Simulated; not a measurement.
Run report: Zr (charge +0.5), atomic calculation

- system: Zr with charge +0.5 in the configuration [Kr] 4d2.5 5s1.
- method: scalar-relativistic Kohn-Sham, PBE, spin-unpolarised, spherical densities, finite nucleus (the in-house radial solver)

**Summary**

- outcome: converged
- total energy: −3598.3714 hartree
- kinetic energy: 3699.8145 hartree
- electron–nucleus energy: −8661.5488 hartree
- Hartree energy: 1477.2366 hartree
- exchange–correlation energy: −113.873691 hartree
- radius at density 0.001 e/bohr³: 4.70 bohr
- SCF iterations: 15
- hardware: 1 CPU thread, shared host

**Input file**
```
Z 40
configuration [Kr] 4d2.5 5s1
relativity scalar-relativistic
functional pbe,pbe
spin unpolarised
nucleus finite rms 4.2694 fm
c 137.035999084
```

Energies in input and log are in hartree, lengths in bohr (the nuclear radius in fm).

**Output**
```
1s      1   2.0000        -655.11436000
2s      1   2.0000         -90.82853836
2p      1   6.0000         -81.00452128
3s      1   2.0000         -14.94110677
3p      1   6.0000         -11.74008390
3d      1  10.0000          -6.48636861
4s      1   2.0000          -2.07283810
4p      1   6.0000          -1.26596393
4d      1   2.5000          -0.21438872
5s      1   1.0000          -0.24573338
Etot -3598.371383540009
Ekin 3699.8144939516114
Encl -8661.548757070188
Eh 1477.2365703365194
Exc -113.87369075795166
err 6.076556907533888e-09
it 15
```

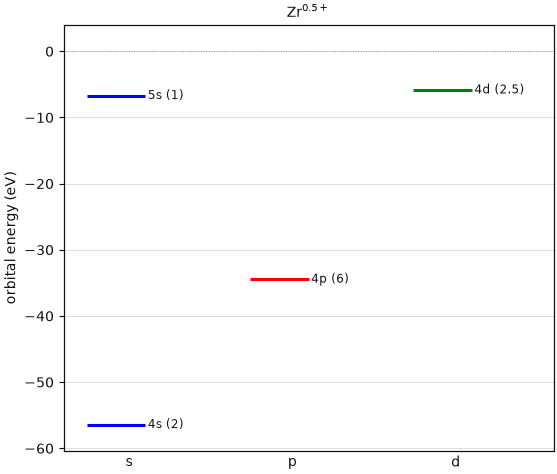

*The outer levels are drawn by angular momentum (occupations in brackets).*

The highest occupied level is 4d at −5.83 eV. From the top down the occupied levels run 4d (−5.83 eV), 5s (−6.69 eV), 4p (−34.4 eV), 4s (−56.4 eV).

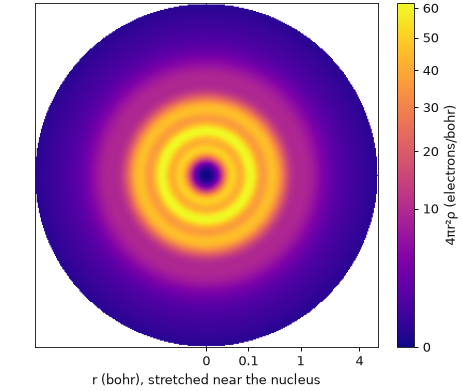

*The radial density 4πr²ρ as a disc about the nucleus, with the radius drawn as r to the power 0.35.*

There are 3 maxima, at r = 0.0260, 0.115 and 0.367 bohr, parted by minima at 0.0529 and 0.234 bohr, inside which lie 2.0 and 11.0 electrons. The configuration has 5 principal shells, so not every shell has a maximum of its own.

Timing: the run behind this took 0.11 s (wall time) on one thread (processor not recorded).
